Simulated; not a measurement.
# SnGe (model cell, started as rocksalt type): following an unstable mode, part 2 of 3

Wanted: the energy along a soft mode of SnGe (model cell, started as rocksalt type) and the structure at the end.

DFT PBEsol, scalar-relativistic, plane waves, PAW; PAW set soft_1.

So far, highest frequency on the path or at a solved wavevector (cm⁻¹): step 2 (response at finite wavevector) 159. Also lowest frequency on the path (cm⁻¹): step 2 -18.6.

The structure was built from a prototype and need not be the compound's stable phase.

## 5. Energy along the mode, all amplitudes (two of the runs are shown above)

An imaginary frequency means negative curvature, so the energy should fall and then rise again as anharmonic terms take over.

Numbers from this step:

| Item | Value |
| --- | --- |
| depth at the lowest point sampled | 0.236 meV/atom |
| largest atomic shift at that point | 0.14 Å |

The energy from the parent by largest atomic shift:

```csv
largest atomic shift (Å),energy from the parent (meV/atom)
0.000,0
0.040,-0.034
0.080,-0.122
0.140,-0.236
0.220,0.085
0.320,2.18
0.450,9.79
```

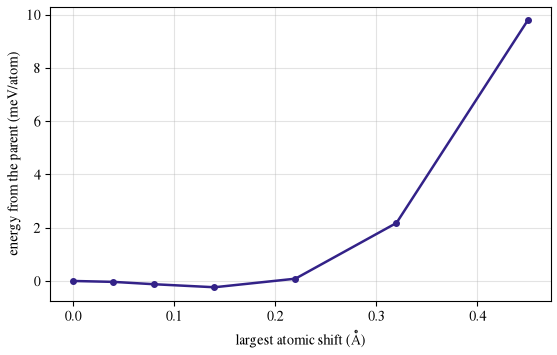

Energy from the parent, plotted against largest atomic shift.

Displacement at unit largest shift by atom:

```csv
atom,x (Å),y (Å),z (Å),size
Ge1,0.000,0.911,-0.412,1.000
Ge2,0.000,-0.911,0.412,1.000
Sn3,0.000,-0.889,0.402,0.976
Sn4,0.000,0.889,-0.402,0.976
```

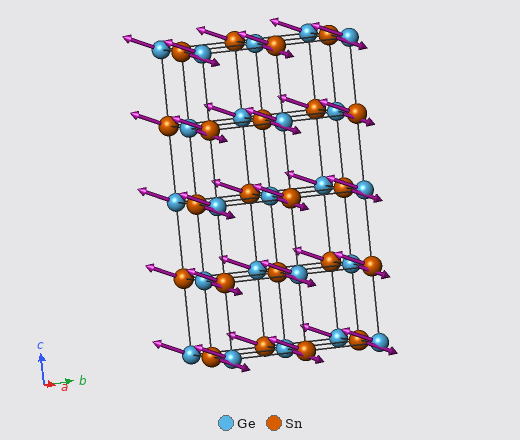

Displacement at unit largest shift as arrows, the longest 1.000 Å. 1×1×2 conventional cells are drawn. Some periodic images of atoms are drawn too.

The lowest of the steps tried is at 0.14 Å, 0.236 meV/atom below the parent; the bottom of the well need not coincide with a step.

## 6. Relaxing from the distorted cell

Starting from the lowest point found, all atoms and the cell are let go, so that strain and other modes of the same symmetry can join in.

input.yaml

```yaml
crystal:
  lattice:
    - [0.0, -2.8520754066, -2.8520754066]
    - [0.0, 2.8520754066, -2.8520754066]
    - [5.7041508132, 0.0, 0.0]
  atoms:
    - { symbol: Ge, position: [0.4877572065, 0.5324789747, 0.5] }
    - { symbol: Ge, position: [0.0122427935, -0.0324789747, 0.0] }
    - { symbol: Sn, position: [0.511942353, 0.4683180656, 0.0] }
    - { symbol: Sn, position: [-0.011942353, 0.0316819344, 0.5] }
kpoints:
  mp_grid: { grid: [10, 10, 8] }
hamiltonian:
  xc: pbesol
  pseudopotentials: { kind: paw, paw: { folder: soft_1 }, xc_functional: pbe }
scf:
  occupations: { method: methfessel_paxton, width: 0.2 }
output:
  forces: true
  stress: true
  eigenvalues: true
relax:
  adjacent_minimum: "off"
  f_tol: 0.002
  max_steps: 120
  cell: { stress_tol: 0.03 }
```

Started as:

```
> dft run input.yaml --threads 4 --pin off --max-ram 10240MiB --backend cpu --events-out ev --progress --plain --runs-dir out
```

Numbers of over 12 decimals in the logs are rounded to 6 here.

Log:

```text
[...]
Crystal: 4 atoms, lattice volume = 92.799 Å³
Basis set: ecut = 420 eV, 1827 PW (Γ), exchange–correlation on 54×54×80 points (8 copies of the dense FFT grid, shifted against one another)
Bands: 34, of which v1, the nominal top of the filled ones, is band 28 counted from 1 (27 counted from 0)
Symmetry: 4 space group operations
[...]
k-points: 260 of 800
[...]
SCF iter   1: F=—  HF=-20406.252566 eV  |F-HF|=—  |Δ(HF+E_count)|=         —  Δρ=1.70e-2  dr2=2.46e-1  ethr=3.10e-3  ⟨swp⟩=5.9  Hψ=35068  notcnv=0
[...]
SCF iter   8: F=-20406.208464 eV  HF=-20406.208464 eV  |F-HF|=1.51e-8  |Δ(HF+E_count)|=   1.11e-7  S|Δr|=    0.00e0  Δρ=4.17e-6  dr2=1.80e-8  ethr=1.79e-10  ⟨swp⟩=8.9  Hψ=42753  notcnv=0
SCF 1 converged in 8 iterations: F = -20406.208464 eV  dr2 = 1.80e-8
[...]
relax step   1: F+E_penalty+E_count = -20406.20846416 eV  Δ(F+E_penalty+E_count) = +0.000e0 eV  max|allowed force component| = 5.038e-3 eV/Å  Δτ_max = 0.0000 Å  P = -0.080 GPa  Ω = 92.799 Å³  (8 SCF iters, dr2 threshold 1.00e-7 eV, accepted)
Crystal: 4 atoms, lattice volume = 92.545 Å³
Basis set: ecut = 420 eV, 1847 PW (Γ), exchange–correlation on 54×54×80 points (8 copies of the dense FFT grid, shifted against one another)
[...]
SCF iter   1: F=—  HF=-20406.209979 eV  |F-HF|=—  |Δ(HF+E_count)|=         —  Δρ=4.78e-4  dr2=2.39e-4  ethr=2.39e-7  ⟨swp⟩=3.0  Hψ=47033  notcnv=0
eigensolver tolerance schedule calibrated: the retry pair's looser diagonalisation under-reported the residual by θ = 0.44 (0.11/decade); ethr = c·dr2/N_el runs at the constant in force after the calibration composes with the one it found (an armed cap, an earlier calibration), c = 8.7e-2
[...]
SCF iter   2: F=—  HF=-20406.209941 eV  |F-HF|=—  |Δ(HF+E_count)|=   3.76e-5  S|Δr|=    0.00e0  Δρ=3.03e-4  dr2=1.03e-4  ethr=2.39e-7  ⟨swp⟩=1.0  Hψ=8840  notcnv=0
[...]
SCF iter   4: F=-20406.209908 eV  HF=-20406.209908 eV  |F-HF|=2.24e-7  |Δ(HF+E_count)|=   2.96e-7  S|Δr|=    0.00e0  Δρ=1.27e-5  dr2=1.39e-7  ethr=6.20e-10  ⟨swp⟩=7.1  Hψ=42227  notcnv=0
SCF 2 converged in 4 iterations: F = -20406.209908 eV  dr2 = 1.39e-7
relax step   2: F+E_penalty+E_count = -20406.20990809 eV  Δ(F+E_penalty+E_count) = -1.444e-3 eV  max|allowed force component| = 9.040e-3 eV/Å  Δτ_max = 0.0065 Å  P = +0.098 GPa  Ω = 92.545 Å³  energy of the carried Pulay correction = +2.620e-5 eV  (4 SCF iters, dr2 threshold 4.00e-7 eV, accepted)
Crystal: 4 atoms, lattice volume = 92.684 Å³
Basis set: ecut = 420 eV, 1839 PW (Γ), exchange–correlation on 54×54×80 points (8 copies of the dense FFT grid, shifted against one another)
[...]
SCF iter   6: F=-20406.210793 eV  HF=-20406.210793 eV  |F-HF|=2.09e-8  |Δ(HF+E_count)|=   4.00e-8  S|Δr|=    0.00e0  Δρ=4.60e-6  dr2=3.04e-8  ethr=1.76e-10  ⟨swp⟩=5.2  Hψ=30904  notcnv=0
SCF 3 converged in 6 iterations: F = -20406.210793 eV  dr2 = 3.04e-8
relax step   3: F+E_penalty+E_count = -20406.21079321 eV  Δ(F+E_penalty+E_count) = -8.851e-4 eV  max|allowed force component| = 9.482e-3 eV/Å  Δτ_max = 0.0264 Å  P = -0.033 GPa  Ω = 92.684 Å³  energy of the carried Pulay correction = +1.181e-5 eV  (6 SCF iters, dr2 threshold 9.88e-8 eV, accepted)
[... from here on, the SCF cycles and remarks between the steps are left out ...]
relax step   4: F+E_penalty+E_count = -20406.22325609 eV  Δ(F+E_penalty+E_count) = -1.246e-2 eV  max|allowed force component| = 2.969e-2 eV/Å  Δτ_max = 0.1961 Å  P = -0.402 GPa  Ω = 92.450 Å³  energy of the carried Pulay correction = +3.594e-5 eV  (8 SCF iters, dr2 threshold 1.77e-8 eV, accepted)
relax step   5: F+E_penalty+E_count = -20406.23494764 eV  Δ(F+E_penalty+E_count) = -1.169e-2 eV  max|allowed force component| = 1.006e-1 eV/Å  Δτ_max = 0.1951 Å  P = -0.581 GPa  Ω = 91.663 Å³  energy of the carried Pulay correction = +1.176e-4 eV  (7 SCF iters, dr2 threshold 4.00e-7 eV, accepted)
relax step   6: F+E_penalty+E_count = -20406.25641858 eV  Δ(F+E_penalty+E_count) = -2.147e-2 eV  max|allowed force component| = 2.074e-1 eV/Å  Δτ_max = 0.1759 Å  P = +0.705 GPa  Ω = 89.259 Å³  energy of the carried Pulay correction = +3.713e-4 eV  (7 SCF iters, dr2 threshold 4.00e-7 eV, accepted)
relax step   7: F+E_penalty+E_count = -20406.26380959 eV  Δ(F+E_penalty+E_count) = -7.391e-3 eV  max|allowed force component| = 7.747e-2 eV/Å  Δτ_max = 0.1379 Å  P = +0.375 GPa  Ω = 90.067 Å³  energy of the carried Pulay correction = +2.853e-4 eV  (6 SCF iters, dr2 threshold 4.00e-7 eV, accepted)
relax step   8: F+E_penalty+E_count = -20406.27557355 eV  Δ(F+E_penalty+E_count) = -1.176e-2 eV  max|allowed force component| = 4.852e-2 eV/Å  Δτ_max = 0.0901 Å  P = -0.207 GPa  Ω = 90.666 Å³  energy of the carried Pulay correction = +2.220e-4 eV  (6 SCF iters, dr2 threshold 4.00e-7 eV, accepted)
relax step   9: F+E_penalty+E_count = -20406.27993989 eV  Δ(F+E_penalty+E_count) = -4.366e-3 eV  max|allowed force component| = 3.242e-2 eV/Å  Δτ_max = 0.0498 Å  P = +0.076 GPa  Ω = 90.258 Å³  energy of the carried Pulay correction = +2.651e-4 eV  (5 SCF iters, dr2 threshold 4.00e-7 eV, accepted)
relax step  10: F+E_penalty+E_count = -20406.28028080 eV  Δ(F+E_penalty+E_count) = -3.409e-4 eV  max|allowed force component| = 7.821e-3 eV/Å  Δτ_max = 0.0142 Å  P = -0.086 GPa  Ω = 90.440 Å³  energy of the carried Pulay correction = +2.458e-4 eV  (4 SCF iters, dr2 threshold 2.74e-7 eV, accepted)
relax step  11: F+E_penalty+E_count = -20406.28054670 eV  Δ(F+E_penalty+E_count) = -2.659e-4 eV  max|allowed force component| = 6.518e-4 eV/Å  Δτ_max = 0.0038 Å  P = -0.010 GPa  Ω = 90.353 Å³  energy of the carried Pulay correction = +2.550e-4 eV  (4 SCF iters, dr2 threshold 1.62e-7 eV, accepted)
Basis set: ecut = 420 eV, 1747 PW (Γ), exchange–correlation on 60×60×72 points (8 copies of the dense FFT grid, shifted against one another)
[...]
SCF iter   7: F=-20406.280635 eV  HF=-20406.280635 eV  |F-HF|=7.28e-12  |Δ(HF+E_count)|=  2.18e-11  S|Δr|=    0.00e0  Δρ=5.35e-8  dr2=3.73e-12  ethr=1.00e-12  ⟨swp⟩=6.1  Hψ=38651  notcnv=0
SCF 12 converged in 7 iterations: F = -20406.280635 eV  dr2 = 3.73e-12
relax step  12: F+E_penalty+E_count = -20406.28063487 eV  Δ(F+E_penalty+E_count) = -8.817e-5 eV  max|allowed force component| = 3.918e-4 eV/Å  Δτ_max = 0.0000 Å  P = -0.008 GPa  Ω = 90.353 Å³  stress off target by 2.13e-2 GPa  SCF on the basis re-selected at this cell (its energy is not comparable with the rows above)  (7 SCF iters)
basis re-selected at this cell: Δ(F+E_penalty+E_count) = -8.817e-5 eV, ΔP = +0.002 GPa vs the last step (what re-selecting the basis moved, of the pressure what is left beyond the Pulay correction that the steps carried, after the strain that the cell walked since its last selection, with what the two solves' SCF thresholds leave and, on support functions, any second-order correction that the steps lacked; it is no measure of the basis error at this ecutwfc). The dense FFT grid was sized anew with the basis: this SCF ran on 30×30×36 points, the steps before it on 27×27×40, so part of this shift can come from that change (see relax.cell in the input reference). [rest of the remark cut]
SCF converged after 7 iterations
[...]
Free energy (F): -20406.280635 eV
[...]
Internal energy: -20406.282110 eV  (E = F + TS)
E sigma→0 (E₀):  -20406.281004 eV
Entropy (-TS):   0.001475 eV (0.369 meV/atom)
Fermi energy:    10.933690 eV
Step filling:    the computed levels leave a gap of 0.0017 eV = 0.0 smearing widths at the electron count; against every level under it full and every level over it empty, smearing changes F+E_penalty+E_count by +0.520 meV and its σ→0 estimate by +0.151 meV
[...]
--- Forces (eV/Å), atoms counted from 1 ---
  atom   1  Ge     0.00000000     0.00039175    -0.00026425
  atom   2  Ge     0.00000000    -0.00039175     0.00026425
  atom   3  Sn     0.00000000     0.00002127     0.00006672
  atom   4  Sn     0.00000000    -0.00002127    -0.00006672
  max |Σ_I F_I| component: 0.00e0 eV/Å
--- Stress (GPa, compression-positive) ---
       -0.015375       0.000000       0.000000
        0.000000       0.009443       0.008711
        0.000000       0.008711      -0.018819
  P = ⅓ Tr σ = -0.0083 GPa (-0.083 kbar)
--- Band table (eV; the first three rows and the last of 260) ---
  k-point 0: bands = [... 24 lower, 6.5156, 8.9264, 9.0351, 11.6004, 11.7156, 13.0516, 13.3115, 14.7921, ... 2 higher]
  k-point 1: bands = [... 24 lower, 6.7014, 8.9543, 9.0558, 10.8800, 11.0121, 13.8437, 14.1483, 14.9514, ... 2 higher]
  k-point 2: bands = [... 24 lower, 8.0164, 9.0264, 9.1062, 9.8721, 10.0078, 14.7133, 14.7387, 14.7581, ... 2 higher]
  k-point 259: bands = [... 24 lower, 5.9339, 5.9339, 6.8421, 6.8421, 14.0604, 14.0604, 15.4536, 15.4536, ... 2 higher]
--- Relaxed structure (11 steps of the walk, 11 accepted, 1 SCFs on fresh bases) ---
  F+E_penalty+E_count = -20406.28063487 eV   max|allowed force component| = 3.918e-4 eV/Å   (the final SCF, on the basis selected at the relaxed cell)
  cell:  # Å, volume = 90.3531 Å³
    - [0.0, -3.043457, -2.824296]
    - [0.0, 3.044144, -2.824983]
    - [5.254532, 0.0, 0.0]
  atoms:
    - { symbol: Ge, position: [0.363360, 0.636532, 0.5] }
    - { symbol: Ge, position: [0.136640, -0.136532, 0.0] }
    - { symbol: Sn, position: [0.606924, 0.393189, 0.0] }
    - { symbol: Sn, position: [-0.106924, 0.106811, 0.5] }
```

Run time: 2 min. Hardware: 4 threads of Arm Neoverse V2, shared host; peak memory 0.86 GiB.

Step by step:

```csv
step,energy less that of the first step (eV),largest force component (eV/Å),pressure (GPa),volume (Å³)
1,0.0000,0.0050,-0.08,92.80
2,-0.0014,0.0090,0.10,92.54
3,-0.0023,0.0095,-0.03,92.68
4,-0.0148,0.0297,-0.40,92.45
5,-0.0265,0.1006,-0.58,91.66
6,-0.0480,0.2074,0.70,89.26
7,-0.0553,0.0775,0.38,90.07
8,-0.0671,0.0485,-0.21,90.67
9,-0.0715,0.0324,0.08,90.26
10,-0.0718,0.0078,-0.09,90.44
11,-0.0721,0.0007,-0.01,90.35
12*,-0.0722,0.0004,-0.01,90.35
```

Relaxation steps marked * repeat the geometry before them on a plane-wave basis chosen anew for their cell, so energy and pressure can jump there.

Forces are held to the 4 operations that the run works with; a distortion that breaks them can't arise in this run.

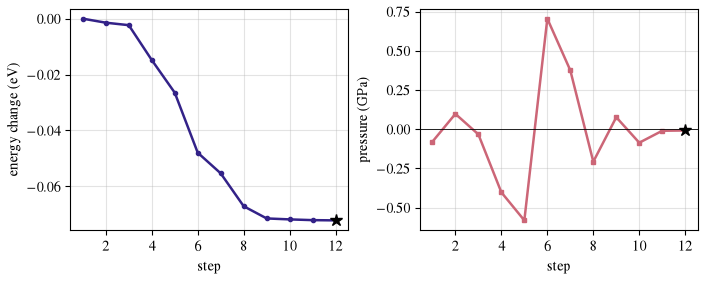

Energy and pressure along the relaxation. Stars mark steps on a basis chosen anew.

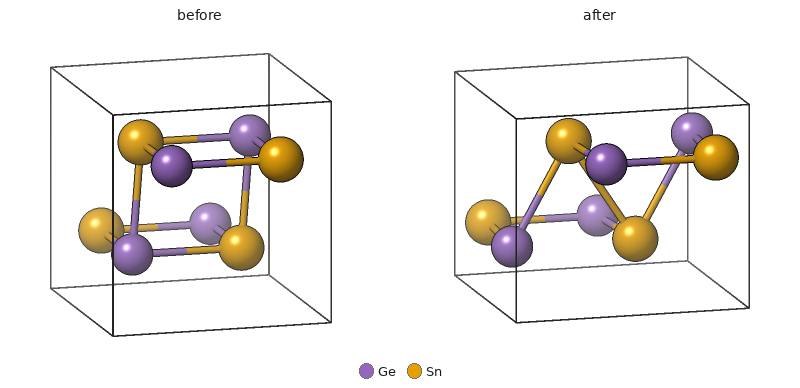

The structure before and after the relaxation, drawn at the same scale.

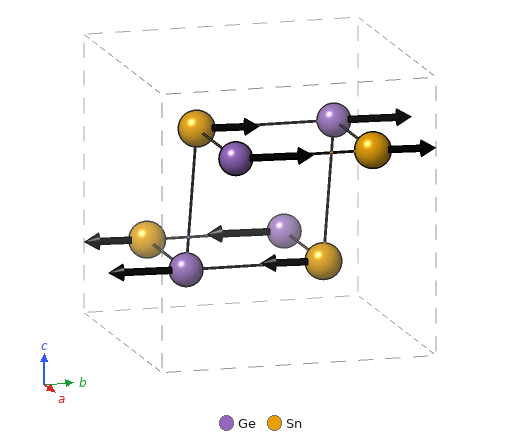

Displacements in the relaxation, exaggerated, measured against the changing cell; the longest in the cell stands for 0.70 Å.

```csv
cell as run,before,after,change
a (Å),4.033,4.152,+2.9 %
b (Å),4.033,4.153,+3.0 %
c (Å),5.704,5.255,-7.9 %
γ (°),90.00,94.28,+4.8 %
volume (Å³/atom),23.20,22.59,-2.6 %
```

The atoms that moved most (Å, as changes of fractional coordinates times the final cell):

```csv
atom,dx,dy,dz,length
Ge1,0.000,0.695,0.057,0.698
Ge2,0.000,-0.695,-0.057,0.698
Sn3,0.000,-0.518,-0.056,0.521
Sn4,0.000,0.518,0.056,0.521
```

The relaxed structure:

```xyz
4
Lattice="0.0000 -3.0435 -2.8243 0.0000 3.0441 -2.8250 5.2545 0.0000 0.0000" Properties=species:S:1:pos:R:3 pbc="T T T"
Ge    2.6273    0.8318   -2.8244
Ge    0.0000   -0.8315   -0.0002
Sn    0.0000   -0.6502   -2.8249
Sn    2.6273    0.6506    0.0002
```

This step gave:

```yaml
pressure: -0.008250 GPa
volume_per_atom: 22.59 Å³
```

The distorted start has space group P2_1/m; the relaxation ends in Cmcm.

## 7. The new phase in its own primitive cell

The relaxed structure is symmetrised, reduced to its primitive cell and relaxed tightly, as its phonons need.

input.yaml, the sections that differ from step 6:

```yaml
crystal:
  lattice:
    - [2.8246394131, -3.0438007788, 0.0]
    - [2.8246394131, 3.0438007788, 0.0]
    - [0.0, 0.0, 5.2545320685]
  atoms:
    - { symbol: Ge, position: [0.3865317535, 0.6134682465, 0.25] }
    - { symbol: Ge, position: [0.6134682465, 0.3865317535, 0.75] }
    - { symbol: Sn, position: [0.1430783321, 0.8569216679, 0.75] }
    - { symbol: Sn, position: [0.8569216679, 0.1430783321, 0.25] }
relax:
  adjacent_minimum: "off"
  f_tol: 0.001
  max_steps: 60
  cell: { stress_tol: 0.01 }
# kpoints, hamiltonian, scf, output: as in step 6
```

Log:

```text
[...]
Crystal: 4 atoms, lattice volume = 90.353 Å³
Basis set: ecut = 420 eV, 1747 PW (Γ), exchange–correlation on 60×60×72 points (8 copies of the dense FFT grid, shifted against one another)
Bands: 34, of which v1, the nominal top of the filled ones, is band 28 counted from 1 (27 counted from 0)
Symmetry: 8 space group operations
[...]
k-points: 155 of 800
[...]
--- Relaxed structure (3 steps of the walk, 3 accepted, 1 SCFs on fresh bases) ---
[...]
cell:  # Å, volume = 90.3423 Å³
    - [2.824044, -3.044881, 0]
    - [2.824044, 3.044881, 0]
    - [0.0, 0, 5.253146]
  atoms:
    - { symbol: Ge, position: [0.386695, 0.613305, 0.25] }
    - { symbol: Ge, position: [0.613305, 0.386695, 0.75] }
    - { symbol: Sn, position: [0.143207, 0.856793, 0.75] }
    - { symbol: Sn, position: [0.856793, 0.143207, 0.25] }
[key lines of the parts left out:]
SCF converged after 6 iterations
Free energy (F): -20406.280640 eV
Fermi energy:    10.936029 eV
P = ⅓ Tr σ = 0.0028 GPa (0.028 kbar)
```

Wall time 21 s (4 threads); peak memory 0.66 GiB.

Little changed from the start: no atom moved by 0.005 Å and no cell edge by 0.1 %.

Numbers from this step:

```
pressure : 0.002823 GPa
```

The largest force component left is 0.54 meV/Å and the pressure is 0.003 GPa, within the tolerances set. The cell now holds 22.59 Å³/atom.

(Part 2 of 3 ends here.)

[Logs are printed without paths, hosts, clocks, repeated set-up lines and the standing remarks that a program may print on its own settings, such as how far it seeks lower states.]

[Hosts, paths, dates, database ids (printed as entryN), source tags and the programs' standing remarks are cut or masked in the printed files.]
